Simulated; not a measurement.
# Transmission over the surface Brillouin zone: Rh(111) / three layers of Ru(0001) / Rh(111)

Electrons pass Rh(111) / three layers of Ru(0001) / Rh(111) along the stacking direction (PBE). Each point is one wave vector in the plane, which is kept on the way through; one spin is counted, at 0.01 eV from the Fermi level. The mesh has 32 × 32 points. All parts share one lattice in the plane, so those that would have another are stretched or squeezed there. The atoms stand where they were built, without relaxation.

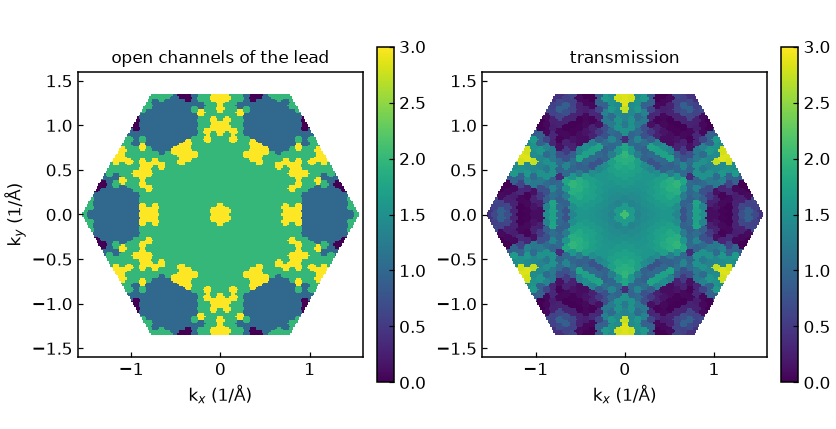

Averaged over the zone the lead offers 1.79 channels a cell and 1.0 pass, 57 %.

Unless a measurement is named, the values are calculated.

Measured cost: 2.2 min on 4 threads of Arm Neoverse V1, shared host (SCF and transmission, PBE, Ru3Rh8, 11 atoms, k-mesh 16×16×1, cutoff 420 eV).
